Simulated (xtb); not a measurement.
# CH5NOS (SMILES NC(O)S): GFN2-xTB

Aim: the vertical ionisation energy of CH5NOS at GFN2-xTB, from 2 runs. 

The calculation is run with xtb 6.7.1.

6 further runs of the same task are left out: 1 that didn't finish, 5 set aside as unsound or not needed.

### Step 1. The molecule

CH5NOS: 9 atoms, total charge 0, spin state singlet. As SMILES, `NC(O)S`. The shape was relaxed beforehand at GFN2-xTB. This is one conformer, not always the lowest.

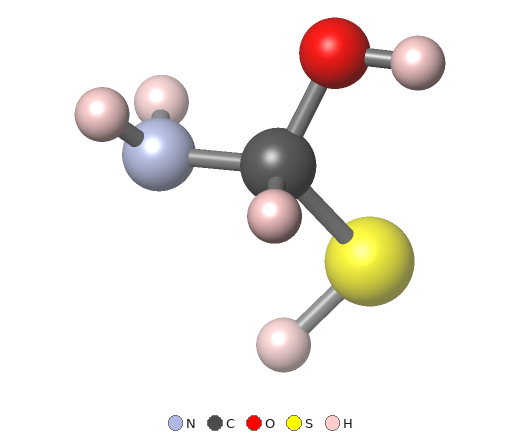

The structure, seen from a chosen angle (nitrogen light blue, carbon dark grey, oxygen red, sulfur yellow, hydrogen pink).

### Step 2. Energy and gradient at GFN2-xTB

mol.xyz reads:

```xyz
9

N      0.31056000     0.80590000    -0.81337000
C      0.16327000    -0.30005000     0.06261000
O     -0.71033000    -1.25552000    -0.44519000
S     -0.50177000     0.33540000     1.68655000
H      0.80415000     0.53855000    -1.65753000
H     -0.60504000     1.15705000    -1.07570000
H      1.15205000    -0.72953000     0.28339000
H     -0.85528000    -1.96267000     0.19300000
H      0.33088000     1.36446000     1.74904000
```

Launch:

```sh
$ xtb mol.xyz --json --grad --gfn 2 > xtb.out 2> xtb.err
```

Standard output:

```text
* xtb version 6.7.1
[...]
          :  # basis functions                  27          :
[...]
          :  # electrons                        26          :
[...]
          :  Hamiltonian                  GFN2-xTB          :
[...]
          :  net charge                          0          :
          :  unpaired electrons                  0          :
[...]
   *** convergence criteria satisfied after 10 iterations ***
[...]
         ::                     SUMMARY                     ::
         :::::::::::::::::::::::::::::::::::::::::::::::::::::
         :: total energy             -14.903220241910 Eh    ::
         :: gradient norm              0.000618399278 Eh/a0 ::
         :: HOMO-LUMO gap              4.405884454161 eV    ::
         ::.................................................::
         :: SCC energy               -15.009247492456 Eh    ::
         :: -> isotropic ES            0.039297216748 Eh    ::
         :: -> anisotropic ES         -0.001160481695 Eh    ::
         :: -> anisotropic XC          0.006825190219 Eh    ::
         :: -> dispersion             -0.004323598238 Eh    ::
         :: repulsion energy           0.106027250546 Eh    ::
         :: add. restraining           0.000000000000 Eh    ::
         :: total charge              -0.000000000000 e     ::
         :::::::::::::::::::::::::::::::::::::::::::::::::::::
[...]
        13        2.0000           -0.3777255             -10.2784 (HOMO)
        14                         -0.2158122              -5.8725 (LUMO)
[...]
     #   Z          covCN         q      C6AA      α(0)
     1   7          2.672    -0.340    28.747     7.963
     2   6          3.647     0.243    17.132     5.948
     3   8          1.667    -0.436    21.547     6.266
     4  16          1.940    -0.313   154.660    20.931
     5   1          0.860     0.164     1.309     1.792
     6   1          0.860     0.175     1.241     1.745
     7   1          0.923     0.022     2.699     2.569
     8   1          0.805     0.307     0.699     1.313
     9   1          0.923     0.177     1.223     1.730
[...]
molecular dipole:
                 x           y           z       tot (Debye)
 q only:        0.468       0.015      -0.242
   full:        0.568      -0.215      -0.515       2.024
molecular quadrupole (traceless):
[...]
          | TOTAL ENERGY              -14.903220241910 Eh   |
          | GRADIENT NORM               0.000618399278 Eh/α |
          | HOMO-LUMO GAP               4.405884454161 eV   |
           -------------------------------------------------
[...]
```

Standard error:

```text
normal termination of xtb
```

Run time: 0.021 s. Hardware: 1 thread of Arm Neoverse V2, shared host.

### Step 3. The doublet cation: the energy at GFN2-xTB

geom.xyz reads:

```xyz
9

N      0.31056     0.80590    -0.81337
C      0.16327    -0.30005     0.06261
O     -0.71033    -1.25552    -0.44519
S     -0.50177     0.33540     1.68655
H      0.80415     0.53855    -1.65753
H     -0.60504     1.15705    -1.07570
H      1.15205    -0.72953     0.28339
H     -0.85528    -1.96267     0.19300
H      0.33088     1.36446     1.74904
```

Launch:

```sh
$ xtb --scc --cma --chrg 1 -u 1 -- geom.xyz > xtb.out 2> xtb.err
```

Standard output:

```text
* xtb version 6.7.1
[...]
          :  # basis functions                  27          :
[...]
          :  # electrons                        25          :
[...]
          :  Hamiltonian                  GFN2-xTB          :
[...]
          :  net charge                          1          :
          :  unpaired electrons                  1          :
[...]
   *** convergence criteria satisfied after 20 iterations ***
[...]
         ::                     SUMMARY                     ::
         :::::::::::::::::::::::::::::::::::::::::::::::::::::
         :: total energy             -14.393586662844 Eh    ::
         :: gradient norm              0.036958855263 Eh/a0 ::
         :: HOMO-LUMO gap              5.215519214900 eV    ::
         ::.................................................::
         :: SCC energy               -14.499613913390 Eh    ::
         :: -> isotropic ES            0.129087754879 Eh    ::
         :: -> anisotropic ES         -0.001455008346 Eh    ::
         :: -> anisotropic XC          0.004379440695 Eh    ::
         :: -> dispersion             -0.003726877449 Eh    ::
         :: repulsion energy           0.106027250546 Eh    ::
         :: add. restraining           0.000000000000 Eh    ::
         :: total charge               1.000000000000 e     ::
         :::::::::::::::::::::::::::::::::::::::::::::::::::::
[...]
        13        1.1180           -0.6308164             -17.1654 (HOMO)
        14                         -0.4391496             -11.9499 (LUMO)
[...]
     #   Z          covCN         q      C6AA      α(0)
     1   7          2.672    -0.251    26.527     7.649
     2   6          3.647     0.180    18.021     6.100
     3   8          1.667    -0.365    20.179     6.064
     4  16          1.940     0.241   131.603    19.308
     5   1          0.860     0.244     0.909     1.493
     6   1          0.860     0.236     0.939     1.518
     7   1          0.923     0.137     1.481     1.903
     8   1          0.805     0.353     0.582     1.199
     9   1          0.923     0.225     0.979     1.547
[...]
molecular dipole:
                 x           y           z       tot (Debye)
 q only:        1.380      -0.224       0.196
   full:        1.335      -0.114       0.284       3.480
molecular quadrupole (traceless):
[...]
          | TOTAL ENERGY              -14.393586662844 Eh   |
          | GRADIENT NORM               0.036958855263 Eh/α |
          | HOMO-LUMO GAP               5.215519214900 eV   |
           -------------------------------------------------
[...]
```

Standard error:

```text
normal termination of xtb
```

Wall time 0.021 s (1 thread of Arm Neoverse V2, shared host).

### Step 4. Outcome

Level: GFN2-xTB.

| quantity | value |
| --- | --- |
| singlet CH5NOS: total energy | -14.90322 Eh |
| singlet CH5NOS: dipole moment | 2.02 D |
| singlet CH5NOS: HOMO energy | -10.28 eV |
| singlet CH5NOS: LUMO energy | -5.87 eV |
| singlet CH5NOS: HOMO–LUMO gap | 4.41 eV |
| singlet CH5NOS: dispersion energy | -11.35 kJ/mol |
| singlet CH5NOS: largest force on an atom | 0.017 eV/Å |
| singlet CH5NOS: mean polarisability (D4 model) | 50.3 bohr³ |
| doublet cation: total energy | -14.39359 Eh |
| doublet cation: HOMO energy (partly filled) | -17.17 eV |
| doublet cation: LUMO energy | -11.95 eV |
| doublet cation: dispersion energy | -9.78 kJ/mol |
| doublet cation: mean polarisability (D4 model) | 46.8 bohr³ |
| vertical ionisation energy (to the doublet cation) | 13.868 eV |

Removing an electron at fixed nuclei costs 13.87 eV (1338 kJ/mol). xTB total energies overstate such differences by several eV unless an empirical shift is taken off; none is applied here. Mulliken charges (singlet CH5NOS) run from -0.44 on O3 to +0.31 on H8.
